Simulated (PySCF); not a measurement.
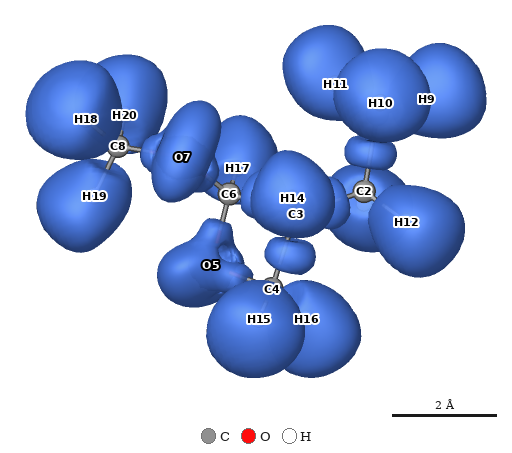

C₆H₁₂O₂. Isosurface of the electron localisation function at 0.75 (blue), seen at a tilt. Core shells and regions of very low density are left out.

Geometry: GFN2-xTB.

Theory: PBE0/pcSseg-1, SCF density, gas phase, non-relativistic (PySCF).

The calculation's input:

```
{"job": {"kind": "nmr", "xc": "PBE0", "basis": "pcSseg-1"}, "charge": 0, "multiplicity": 1}
C     -2.195806    -1.232225    -0.112185
C     -1.689278     0.038094    -0.784860
C     -0.579580     0.688848     0.023154
C      0.124494     1.903106    -0.598458
O      1.377937     1.215308    -0.616596
C      0.808726     0.036939    -0.041862
O      1.310103    -0.287661     1.204654
C      2.652685    -0.728194     1.172185
H     -2.966655    -1.703614    -0.716721
H     -2.614841    -1.001667     0.864129
H     -1.381423    -1.938931     0.025987
H     -2.510249     0.751363    -0.890669
H     -1.316841    -0.194704    -1.785193
H     -0.887227     0.844765     1.056930
H      0.165262     2.802967     0.019407
H     -0.200124     2.158660    -1.610855
H      0.917917    -0.813159    -0.739383
H      2.941473    -0.906853     2.205113
H      3.297774     0.033935     0.727108
H      2.740504    -1.656299     0.595081
```

Launched as:

```sh
OMP_NUM_THREADS=1 python probes_run.py task.json out
```

> What do the ELF domains correspond to?

At this value the surface marks out four regions between bonded C–C atoms (shared pairs), twelve regions around hydrogen nuclei and two regions on O in which the atom's valence shell and bonds are merged. Along the contacts the grid gives the following. C–O (1.38 Å): the ELF peaks at about 0.90 between the atoms: a polar covalent bond. C–C (1.52 Å): the ELF peaks at about 0.95 between the atoms: a covalent bond.

Cost: the PBE0/pcSseg-1 NMR shielding run behind this (20 atoms in its input) took 39 s on one thread of Intel Xeon Platinum 8488C, with a peak memory of 0.82 GiB. The host was shared with other jobs.
